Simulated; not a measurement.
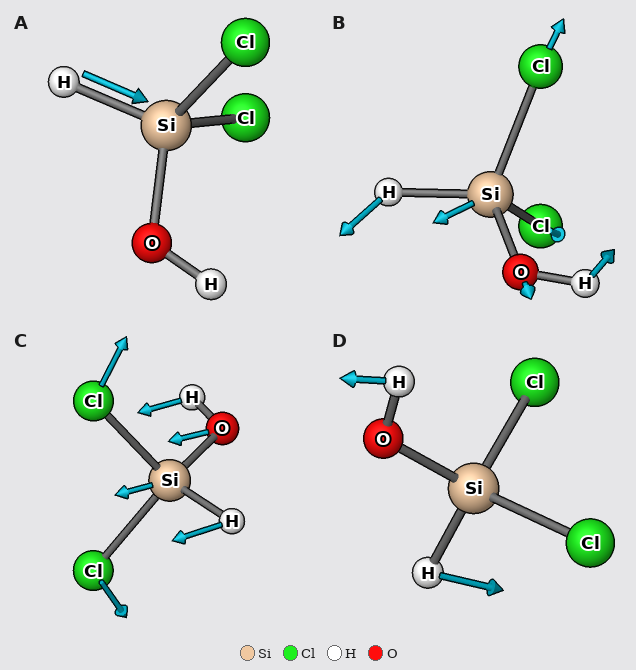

4 normal modes of one molecule or complex, as arrows. Harmonic vibrations computed with RKS PBE0-D4/def2-TZVP at a stationary point of the same level.

Question: Match the panels to the wavenumbers 185 cm⁻¹, 517 cm⁻¹, 865 cm⁻¹, 2318 cm⁻¹.

Answer: A: 2318 cm⁻¹, Si–H stretching
B: 517 cm⁻¹, in-phase stretching of 2 Cl–Si bonds
C: 185 cm⁻¹, Cl–Si–Cl bending
D: 865 cm⁻¹, angle bending

Time and hardware: the PBE0-D4/def2-TZVP vibrational analysis behind this (6 atoms in its input) took 44 s on 8 threads of virtual AMD Turin. The host was shared with other jobs. The program was a development build.
